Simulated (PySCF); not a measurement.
Geometry relaxation of Si2H3ClO

- system: Si2H3ClO
- method: RKS PBE0-D4/def2-TZVP, density fitting (PySCF 2.14.0)

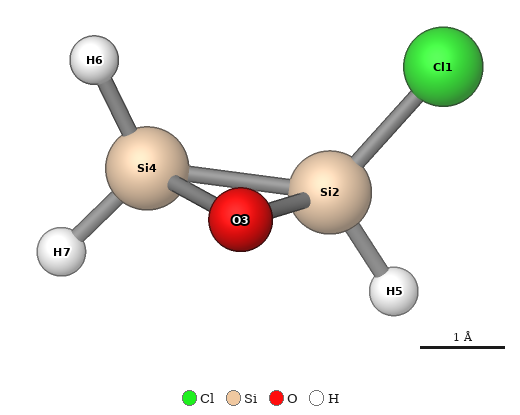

**Figure 1.** The input geometry (ball-and-stick view, seen at a tilt; atoms are numbered from 1 in the order of the input). Bond lengths as drawn: Cl–Si 2.07 Å, H–Si 1.50 Å, O–Si 1.72 to 1.75 Å and Si–Si 2.22 Å.

### Input file
```python
import json, numpy as np
from pyscf import gto, scf, dft, mp, cc
EV, BOHR = 27.211386245988, 0.529177210903
mol = gto.M(atom="""
Cl -1.693510 -2.854910 0.414168
Si -0.549885 -1.442406 -0.581741
O -0.987700 0.187128 -0.252305
Si 0.615334 0.135750 0.459794
H -0.554273 -1.801698 -2.035307
H 0.621853 0.300376 1.951797
H 1.592479 1.073062 -0.192269
""", basis="def2-tzvp", charge=0, spin=0, max_memory=4335, verbose=0)
def mean_field(mol, dm=None):
    mf = dft.RKS(mol, xc="pbe0").density_fit()
    mf.conv_tol = 1e-9; mf.grids.level = 4
    mf.kernel(dm0=dm)
    if not mf.converged: mf = mf.newton().run(mf.mo_coeff, mf.mo_occ)
    assert mf.converged
    return mf
def d4(mol):
    from pyscf.dispersion.dftd4 import DFTD4Dispersion
    real = gto.M(atom=[(mol.atom_pure_symbol(i), mol.atom_coord(i)) for i in range(7)], unit='B', charge=mol.charge, spin=None, basis='def2-svp', verbose=0)
    r = DFTD4Dispersion(real, xc="pbe0", atm=True).get_dispersion(grad=True); return r["energy"], r["gradient"]
def energy_and_gradient(mol, dm=None):
    mf = mean_field(mol, dm); e, g = d4(mol)
    return mf, (mf.e_tot + e) * EV, (mf.nuc_grad_method().kernel()[:7] + g) * EV / BOHR
out = {}
# rational-function steps on a BFGS-updated Hessian; the first Hessian (eV/A^2) comes from GFN2-xTB
H = np.load("h0.npy"); x = mol.atom_coords(unit="A").ravel(); dm = old = None; trust = 0.2; steps = []
for it in range(90):
    mol.set_geom_(x.reshape(-1, 3), unit="A"); mf, e, g = energy_and_gradient(mol, dm); g = g.ravel(); dm = mf.make_rdm1()
    print(f"relax step {it + 1}: E = {e:.6f} eV, largest force component {abs(g).max():.4f} eV/A", flush=True); steps.append([e, x.reshape(-1, 3).tolist(), (-g).reshape(-1, 3).tolist()])
    if abs(g).max() < 0.008: out['converged'] = True; break
    if old is not None:
        s, z = x - old[0], g - old[1]
        if s @ z > 1e-8: H = H + np.outer(z, z) / (s @ z) - np.outer(H @ s, H @ s) / (s @ H @ s)
        trust = max(0.03, trust / 2) if e > old[2] + 1e-4 else min(0.35, trust * 1.3)
    w, V = np.linalg.eigh(H); w = np.maximum(abs(w), 0.08); f = V.T @ g; M = np.diag(np.append(w, 0.0)); M[-1, :-1] = M[:-1, -1] = f
    dx = V @ (-f / (w - np.linalg.eigvalsh(M)[0])); big = np.linalg.norm(dx.reshape(-1, 3), axis=1).max(); dx *= min(1, trust / big)
    old = (x, g, e); x = x + dx
out.update(energy=e, forces=steps[-1][2], positions=steps[-1][1], steps=steps)
out['s2'] = mf.spin_square()[0]; out['nelec'] = mol.nelec
print(f"Total energy {out['energy']:.6f} eV, <S^2> {out['s2']:.4f}")
json.dump(out, open("out.json", "w"), default=float)
```

Run as:
```bash
OMP_NUM_THREADS=2 python run.py
```

### What the program printed
```
relax step 1: E = -30364.696805 eV, largest force component 1.1630 eV/A
relax step 2: E = -30364.742432 eV, largest force component 0.7879 eV/A
relax step 3: E = -30364.626379 eV, largest force component 2.3572 eV/A
relax step 4: E = -30364.759664 eV, largest force component 0.5055 eV/A
relax step 5: E = -30364.769519 eV, largest force component 0.2528 eV/A
relax step 6: E = -30364.773117 eV, largest force component 0.0330 eV/A
relax step 7: E = -30364.773149 eV, largest force component 0.0155 eV/A
relax step 8: E = -30364.773164 eV, largest force component 0.0018 eV/A
```

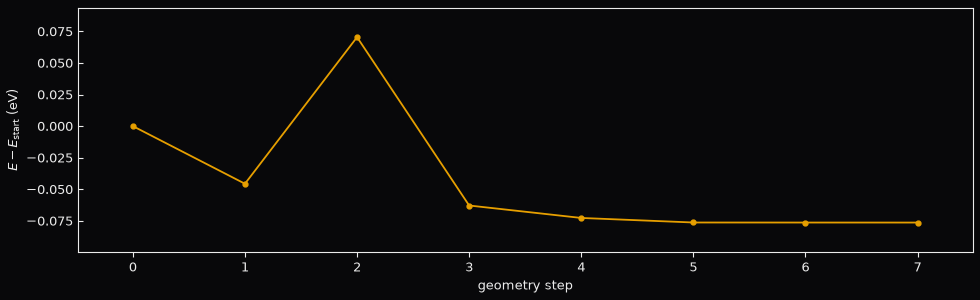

**Figure 2.** Progress of the relaxation, step by step (the first geometry is step 0 here and step 1 in the log).

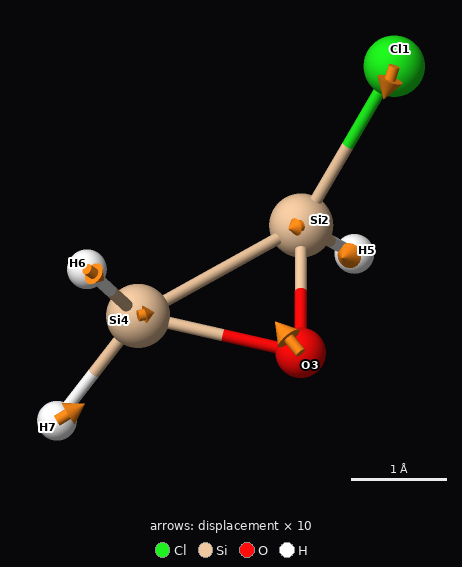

**Figure 3.** The starting structure with the displacements as orange arrows, magnified 10 times (ball-and-stick view, seen at a tilt). The two geometries are laid on each other by the best rigid fit. The energy falls by 0.076 eV in 7 geometry steps. The largest force component goes from 1.2 to 0.0018 eV/Å. The atom that moves furthest after the best rigid fit is O3 (0.045 Å). By element the largest moves are O 0.045 Å, Cl 0.038 Å, H 0.036 Å, Si 0.018 Å. Among the contacts that change: O3–Si4 1.755 → 1.705 Å, Si2–O3 1.719 → 1.676 Å, Si2–Si4 2.221 → 2.187 Å, Cl1–Si2 2.072 → 2.041 Å. (Atoms are counted from 1 in the order of the input.)

```
Total energy -30364.773164 eV, <S^2> 0.0000
```

### Trajectory as extended XYZ (Å, eV, eV/Å), 8 frames, from step=1 to step=8
```
7
Properties=species:S:1:pos:R:3:forces:R:3 step=1 energy=-30364.69680
Cl   -1.6935   -2.8549    0.4142    0.3117   0.3888  -0.2923
Si   -0.5499   -1.4424   -0.5817   -0.3340   0.8342   0.3210
O    -0.9877    0.1871   -0.2523    1.1630  -1.0359   0.2037
Si    0.6153    0.1358    0.4598   -0.8928   0.0101  -0.3975
H    -0.5543   -1.8017   -2.0353   -0.0226   0.0673   0.3537
H     0.6219    0.3004    1.9518   -0.0008  -0.0360  -0.3391
H     1.5925    1.0731   -0.1923   -0.2241  -0.2290   0.1512
7
Properties=species:S:1:pos:R:3:forces:R:3 step=2 energy=-30364.74243
Cl   -1.6795   -2.8007    0.3947   -0.2904  -0.3670   0.2231
Si   -0.5231   -1.4567   -0.5621    0.3888   0.5689  -0.0427
O    -0.9346    0.1459   -0.2287   -0.7879   0.0402  -0.3478
Si    0.5838    0.1484    0.4501    0.5688  -0.4022   0.1545
H    -0.5570   -1.7656   -2.0008   -0.0118  -0.0644  -0.1019
H     0.6002    0.2817    1.9192    0.0389   0.0883   0.1246
H     1.5559    1.0428   -0.2061    0.0947   0.1361  -0.0087
7
Properties=species:S:1:pos:R:3:forces:R:3 step=3 energy=-30364.62638
Cl   -1.6781   -2.8122    0.3869   -0.1311  -0.1216   0.0759
Si   -0.6026   -1.3819   -0.5750    0.8156  -2.3026  -0.4052
O    -0.9651    0.1196   -0.2433   -0.0754   2.3572   0.6932
Si    0.6620    0.0728    0.4601   -0.6563   0.0643  -0.2275
H    -0.5200   -1.7897   -1.9846   -0.0627  -0.0047  -0.1684
H     0.6079    0.3233    1.9141    0.0119  -0.0377   0.1167
H     1.5458    1.0625   -0.1875    0.0982   0.0436  -0.0843
7
Properties=species:S:1:pos:R:3:forces:R:3 step=4 energy=-30364.75966
Cl   -1.7001   -2.8376    0.3901    0.2252   0.2711  -0.1580
Si   -0.5425   -1.4286   -0.5754   -0.3634   0.0777   0.2161
O    -0.9630    0.1732   -0.2447    0.5055  -0.4299   0.0953
Si    0.6119    0.1184    0.4588   -0.3342   0.1925  -0.1311
H    -0.5581   -1.7947   -2.0082    0.0239   0.0330   0.0247
H     0.6244    0.3113    1.9314   -0.0213  -0.0629  -0.0466
H     1.5787    1.0513   -0.1798   -0.0354  -0.0821   0.0002
7
Properties=species:S:1:pos:R:3:forces:R:3 step=5 energy=-30364.76952
Cl   -1.6796   -2.8135    0.4061   -0.1142  -0.1521   0.0849
Si   -0.5349   -1.4442   -0.5609    0.1355   0.2528  -0.0794
O    -0.9519    0.1525   -0.2361   -0.1832  -0.0268  -0.0977
Si    0.5954    0.1355    0.4495    0.1549  -0.1209   0.0614
H    -0.5484   -1.7830   -1.9998   -0.0144  -0.0215   0.0156
H     0.6108    0.2951    1.9226    0.0127   0.0361   0.0051
H     1.5642    1.0468   -0.2039    0.0095   0.0322   0.0110
7
Properties=species:S:1:pos:R:3:forces:R:3 step=6 energy=-30364.77312
Cl   -1.6844   -2.8216    0.4031    0.0134   0.0171  -0.0113
Si   -0.5404   -1.4340   -0.5659   -0.0164   0.0088   0.0330
O    -0.9514    0.1582   -0.2379   -0.0048  -0.0204  -0.0077
Si    0.6056    0.1254    0.4543    0.0022  -0.0105  -0.0124
H    -0.5573   -1.7869   -2.0000    0.0015  -0.0007  -0.0105
H     0.6179    0.3007    1.9255    0.0004   0.0006   0.0090
H     1.5725    1.0437   -0.1944    0.0044   0.0046   0.0006
7
Properties=species:S:1:pos:R:3:forces:R:3 step=7 energy=-30364.77315
Cl   -1.6833   -2.8219    0.4033   -0.0056  -0.0072   0.0063
Si   -0.5415   -1.4345   -0.5639    0.0040   0.0148  -0.0117
O    -0.9515    0.1569   -0.2347    0.0155  -0.0099   0.0035
Si    0.6083    0.1227    0.4545   -0.0121   0.0056   0.0036
H    -0.5573   -1.7860   -1.9993   -0.0002   0.0012   0.0051
H     0.6222    0.2972    1.9266   -0.0001  -0.0021  -0.0043
H     1.5736    1.0443   -0.1928   -0.0010  -0.0030  -0.0017
7
Properties=species:S:1:pos:R:3:forces:R:3 step=8 energy=-30364.77316
Cl   -1.6826   -2.8225    0.4042    0.0000  -0.0003   0.0001
Si   -0.5403   -1.4348   -0.5636    0.0006  -0.0016  -0.0016
O    -0.9499    0.1562   -0.2335   -0.0007   0.0018   0.0004
Si    0.6089    0.1219    0.4560    0.0014   0.0004   0.0006
H    -0.5573   -1.7856   -1.9989    0.0000   0.0001   0.0013
H     0.6230    0.2953    1.9280    0.0001  -0.0003  -0.0006
H     1.5748    1.0425   -0.1917   -0.0007  -0.0007   0.0005
```

### Results in brief

```csv
quantity,value
outcome,converged
total energy,−30364.7732 eV
largest force (length of the vector) at the end,0.002 eV/Å
hardware,"2 threads of Arm Neoverse V1, 23 GiB of memory available, shared host"
wall time,2.7 min (CPU time 5.1 min)
peak memory,1.5 GiB
```
